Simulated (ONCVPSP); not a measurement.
# Pseudopotential generation for Cl: ONCV, PBE

Do these settings give a usable potential? It is generated, then checked for transferability, scattering, ghosts and hardness.

Program: ONCVPSP 4.0.1. Reference atom: PBE, scalar-relativistic, spherical and spin-unpolarised. All values are calculated.

### Step 1. The design

The settings as typed:

```
element                 : chlorine (Cl, Z = 17)
type                    : optimised norm-conserving Vanderbilt (ONCV)
frozen core             : [Ne]
valence charge          : 7
reference configuration : 3s2 3p5
partial waves           : 3s: rc 1.10 bohr, ncon 5, nbas 8, qcut 6.7 1/bohr, 2 projectors, debl 0.3 Ha; 3p: rc 1.30 bohr, ncon 4, nbas 8, qcut 6.4 1/bohr, 1 projector; d scattering state at 0.08 Ha: rc 1.00 bohr, ncon 4, nbas 7, qcut 8.8 1/bohr, local
local potential         : the d channel
core correction         : Teter function fitted to the true core (icmod 2), fcfact 0.3
```

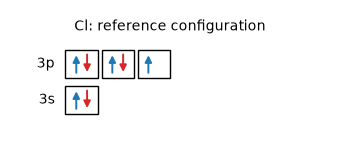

The outer shells as boxes. The arrows follow Hund's rule for the drawing; the calculation itself is spin-unpolarised.

### Step 2. The generation run

Cl.dat

```
# ATOM AND REFERENCE CONFIGURATION
# atsym  z   nc   nv     iexc    psfile
  Cl 17.00    3    2        4      upf
#
#   n    l    f
    1    0    2.00
    2    0    2.00
    2    1    6.00
    3    0    2.00
    3    1    5.00
#
# PSEUDOPOTENTIAL AND OPTIMIZATION
# lmax
    2
#
#   l,   rc,      ep,       ncon, nbas, qcut
    0    1.10    0.00    5    8    6.70
    1    1.30    0.00    4    8    6.40
    2    1.00    0.08    4    7    8.80
#
# LOCAL POTENTIAL
# lloc, lpopt,  rc(5),   dvloc0
    2    5    1.00    0.00
#
# VANDERBILT-KLEINMAN-BYLANDER PROJECTORs
# l, nproj, debl
    0    2    0.30
    1    1    2.80
    2    0    0.60
#
# MODEL CORE CHARGE
# icmod, fcfact, rcfact
    2    0.30    1.15
#
# LOG DERIVATIVE ANALYSIS
# epsh1, epsh2, depsh
   -2.00    5.00    0.02
#
# OUTPUT GRID
# rlmax, drl
    6.00    0.01
#
# TEST CONFIGURATIONS
# ncnf
    4
# nvcnf
#   n    l    f
    2
    3    0    2.00
    3    1    4.00
#
    2
    3    0    2.00
    3    1    3.00
#
    2
    3    0    2.00
    3    1    2.00
#
    2
    3    0    1.00
    3    1    6.00
#
```

Launch:

```sh
$ oncvpsp.x < Cl.dat > Cl.out
```

Output in Cl.out (without the consistency checks and plot data):

```text
ONCVPSP  (Optimized Norm-Conservinng Vanderbilt PSeudopotential)
scalar-relativistic version 4.0.1

#   n    l    f        energy (Ha)
    1    0    2.00    -1.0110868E+02
    2    0    2.00    -9.2864454E+00
    2    1    6.00    -7.0422518E+00
    3    0    2.00    -7.6041725E-01
    3    1    5.00    -3.1586689E-01

Reference configufation results
  iterations    23
  all-electron total energy (Ha)   -4.61433302D+02

Begin loop to  construct optimized pseudo wave functions
and semi-local pseudopoentials for all angular momenta

WARNING wellstate: negative energy specified for n= 4 l=  0
WARNING scattering state with energy  0.25000000
WARNING will be used for the first projector

   Wellstate for l =  0  n =  4
     eigenvalue =   0.2500
     asymptotic potential =   0.7500
     half-point radius =  5.1071

Calculating optimized projector #   1

 for l=   0

    Fraction of norm inside rc  0.230373
    Optimizing pswf for qcut=   6.71 a_B^-1,  ecut=  22.49 Ha
    Residual kinetic energy error=  1.11D-02 Ha

    Energy error per electron        Cutoff
         Ha          eV             Ha
         0.01000     0.27211       24.16
         0.00100     0.02721      117.15
         0.00010     0.00272      140.34
         0.00001     0.00027      156.84

Calculating optimized projector #   2

 for l=   0

    Fraction of norm inside rc  0.048241
    Optimizing pswf for qcut=   6.71 a_B^-1,  ecut=  22.49 Ha
    Residual kinetic energy error=  6.38D-04 Ha

    Energy error per electron        Cutoff
         Ha          eV             Ha
         0.01000     0.27211        8.76
         0.00100     0.02721       14.65
         0.00010     0.00272      146.87
         0.00001     0.00027      186.51

Calculating optimized projector #   1

 for l=   1

    Fraction of norm inside rc  0.266328
    Optimizing pswf for qcut=   6.41 a_B^-1,  ecut=  20.54 Ha
    Residual kinetic energy error=  5.80D-05 Ha

    Energy error per electron        Cutoff
         Ha          eV             Ha
         0.01000     0.27211        5.24
         0.00100     0.02721       12.39
         0.00010     0.00272       19.31
         0.00001     0.00027       37.08

   Wellstate for l =  2  n =  3
     eigenvalue =   0.0800
     asymptotic potential =   0.5800
     half-point radius = 22.2920

Calculating optimized projector #   1

 for l=   2

    Fraction of norm inside rc  0.001911
    Optimizing pswf for qcut=   8.80 a_B^-1,  ecut=  38.70 Ha
    Residual kinetic energy error=  3.53D-05 Ha

    Energy error per electron        Cutoff
         Ha          eV             Ha
         0.01000     0.27211        3.44
         0.00100     0.02721       15.85
         0.00010     0.00272       31.83
         0.00001     0.00027       74.10

Construct Vanderbilt / Kleinmman-Bylander projectors

B matrix Hermiticity error, ll=   0
   1   2    4.5196E-05

  Orthonormal projector coefficients -6.1269E+01  9.9411E+00

Model core correction analysis
  based on d2Exc/dn_idn_j

d2excae - all-electron derivatives

   -3.535949D-02   -2.919261D-02
   -2.919331D-02   -2.694469D-02

d2excps - pseudofunction derivatives with no core correction

   -3.731798D-02   -3.046385D-02
   -3.046501D-02   -2.793122D-02

rms 2nd derivative error    1.417939E-03

amplitude prefactor, scale prefactor
   11.8140    1.1543

d2excps - pseudofunction derivatives with core correction

   -3.578368D-02   -2.976049D-02
   -2.976155D-02   -2.744005D-02

rms 2nd derivative error    5.173755E-04

Pseudoatom total energy  -14.973350

Diagnostic tests using Vanderbilt-Kleinman-Bylander pseudopotentials
  1 or more projectors used as specified by nproj input data

   l    rcore       rmatch      e in        delta e   norm test  slope test

   0   1.1055163   1.1390821  -0.7604173  -0.0000027   1.0000588   1.0000350
   0   1.1055163   1.1390821   0.2500000   0.0000219   1.0001760   1.0001760

   1   1.3070993   1.3467857  -0.3158669   0.0000010   1.0000046   0.9999666

   2   1.0046099   1.0351120   0.0800000   0.0000242   1.0000023   1.0000023

 Testing for bound ghosts
   n   l    E NL Schr. Eq   E Basis Diag.   E Cutoff

       0                       -8.542327    212.62  WARNING - GHOST(-)
   1   0       -0.760420       -0.728936    212.62

   2   1       -0.315866       -0.286343    129.04

 Testing for highly-localized positive-energy ghosts
       l    <radius>/rc     E Basis Diag.   E Cutoff

       0        0.500937        6.785811    212.62  WARNING - GHOST(+)

       0        0.607340       65.017296    212.62  WARNING - GHOST(+)

Test configuration 0

   n   l     f        eae           eps        diff
   1   0  2.0000 -101.10868280
   2   0  2.0000   -9.28644538
   2   1  6.0000   -7.04225176
   3   0  2.0000   -0.76041725   -0.76041997   -2.72D-06
   3   1  5.0000   -0.31586689   -0.31586589    1.01D-06

    Total energies and differences
      AE_ref= -4.61433302D+02  AE_tst= -4.61433302D+02  dif=  0.00D+00
      PS_ref= -1.49733500D+01  PS_tst= -1.49733500D+01  dif=  1.95D-14
      PSP excitation error= -1.95D-14

Test configuration 1

   n   l     f        eae           eps        diff
   1   0  2.0000 -101.58997250
   2   0  2.0000   -9.75782389
   2   1  6.0000   -7.51474620
   3   0  2.0000   -1.17943899   -1.17887925    5.60D-04
   3   1  4.0000   -0.71388463   -0.71343360    4.51D-04

    Total energies and differences
      AE_ref= -4.61433302D+02  AE_tst= -4.60923400D+02  dif=  5.10D-01
      PS_ref= -1.49733500D+01  PS_tst= -1.44635872D+01  dif=  5.10D-01
      PSP excitation error=  1.40D-04

Test configuration 2

   n   l     f        eae           eps        diff
   1   0  2.0000 -102.16287788
   2   0  2.0000  -10.31132582
   2   1  6.0000   -8.07035097
   3   0  2.0000   -1.65066312   -1.64890408    1.76D-03
   3   1  3.0000   -1.16439521   -1.16290091    1.49D-03

    Total energies and differences
      AE_ref= -4.61433302D+02  AE_tst= -4.59988241D+02  dif=  1.45D+00
      PS_ref= -1.49733500D+01  PS_tst= -1.35292742D+01  dif=  1.44D+00
      PSP excitation error=  9.86D-04

Test configuration 3

   n   l     f        eae           eps        diff
   1   0  2.0000 -102.81896836
   2   0  2.0000  -10.93703232
   2   1  6.0000   -8.69929363
   3   0  2.0000   -2.16371979   -2.15997195    3.75D-03
   3   1  2.0000   -1.65791535   -1.65470649    3.21D-03

    Total energies and differences
      AE_ref= -4.61433302D+02  AE_tst= -4.58580469D+02  dif=  2.85D+00
      PS_ref= -1.49733500D+01  PS_tst= -1.21237006D+01  dif=  2.85D+00
      PSP excitation error=  3.18D-03

Test configuration 4

   n   l     f        eae           eps        diff
   1   0  2.0000 -101.15939060
   2   0  2.0000   -9.33659213
   2   1  6.0000   -7.09176892
   3   0  1.0000   -0.78450552   -0.78442746    7.81D-05
   3   1  6.0000   -0.33585091   -0.33573723    1.14D-04

    Total energies and differences
      AE_ref= -4.61433302D+02  AE_tst= -4.60986679D+02  dif=  4.47D-01
      PS_ref= -1.49733500D+01  PS_tst= -1.45266927D+01  dif=  4.47D-01
      PSP excitation error= -3.37D-05
```

Wall time 2.5 s (1 thread of Intel Xeon Platinum 8488C, shared host).

The projector energies used in the s channel were -0.760, 0.250 Ha; the program set a typed value aside.

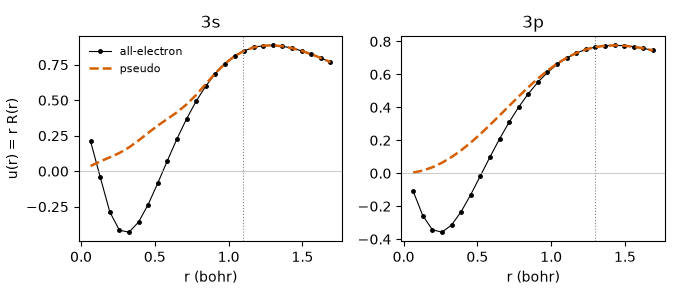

All-electron and pseudo partial waves (3s, 3p), with the matching radii dotted. The curves join 26 sampled radii.

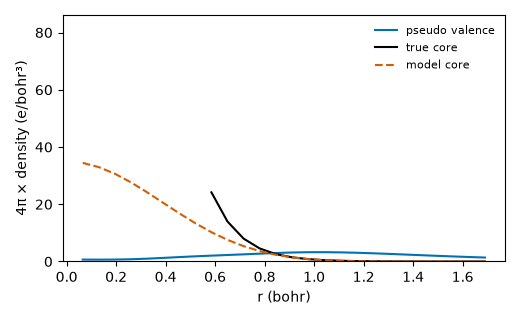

Valence density, true core and model core. The true core is left out near the nucleus, where the program caps it.

### Step 3. The configuration tests of the same run

Energies count from the reference configuration 3s2 3p5; the error is all-electron less pseudo.

```csv
valence configuration,charge,ΔE all-electron (eV),error AE − PS (meV)
3s2 3p4,+1,13.875,+3.8
3s2 3p3,+2,39.322,+27
3s2 3p2,+3,77.629,+87
3s1 3p6,0,12.153,-0.9
```

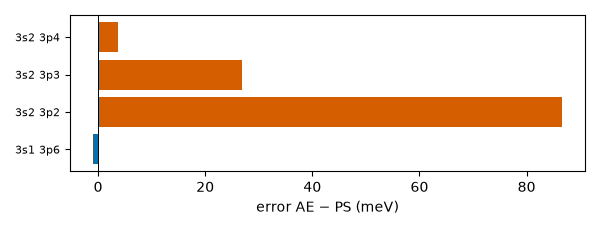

Error of the potential in each test configuration.

### Step 4. Does it scatter like the atom?

Taken from the files of the generation run. The phase is arctan(r·R′/R) of the radial function R, unwrapped, with energies in Ha. A pole is an energy at which the radial function vanishes at the test radius. The pseudo phase is shifted by a multiple of π to meet the all-electron one at the reference energy. Levels narrower than the energy grid can be missing from the poles. The last column is the largest difference on the grid between −0.5 and +0.5 Ha.

| channel | radius (bohr) | reference (Ha) | poles AE | poles PS | window around the reference with phases within 0.05 rad (Ha) | largest difference near zero (rad) |
| --- | --- | --- | --- | --- | --- | --- |
| s | 1.12 | -0.76 | none | none | the whole range | 0.000 |
| p | 1.32 | -0.32 | 3.69 | 2.94 | below 2.7 | 0.005 |
| d | 1.02 | 0.08 | none | none | the whole range | 0.000 |

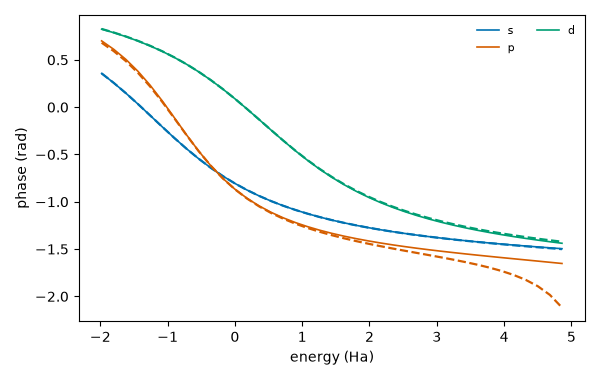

All-electron (solid) and pseudo (dashed) phases against energy.

### Step 5. Convergence and ghost test

Read off the output, the cutoffs (Ha) at which the residual kinetic energy of the hardest occupied pseudo-wave falls to 1 and 0.1 mHa per electron: 117 Ha and 140 Ha.

The program's own ghost test: GHOST(-) flagged for s at -232.4 eV; GHOST(+) flagged for s at 184.7 eV, s at 1769.2 eV.

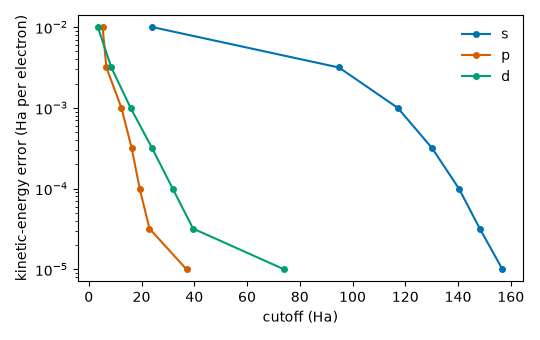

Convergence profile of the first projector's wave in each channel.

### Step 6. Outcome

| quantity | value |
| --- | --- |
| cutoffs for 1 and 0.1 mHa per electron, occupied waves | 117 Ha and 140 Ha |
| bound ghosts | s at -232.45 eV |
| GHOST(+) flags | s at 185 eV, s at 1769 eV |
| largest test error (AE − PS) | +87 meV, for 3s2 3p2 |
| largest phase difference near zero energy, channels read | 0.005 rad |
| rms error of d²Exc/dn², without and with the model core | 1.42 and 0.52 mHa |
| projector energies reset by the program | s: -0.760, 0.250 Ha |

What this shows: A bound ghost (s) makes it unfit for use: electrons can fall into a state that the atom doesn't have. The worst unpolarised test, 3s2 3p2, is off by 87 meV on 77.6 eV; by total energies transferability rates as fair. That test lies far up in energy; among those under 40 eV, nearer to bonding, the largest error is 27 meV. The potential is very hard: the looser tolerance needs 117 Ha. At the looser tolerance the 3s wave is the slowest; 3p needs 12 Ha. Near zero energy the phases of the channels with partial waves agree within 0.005 rad. The program also flags highly localised states, GHOST(+) (s).
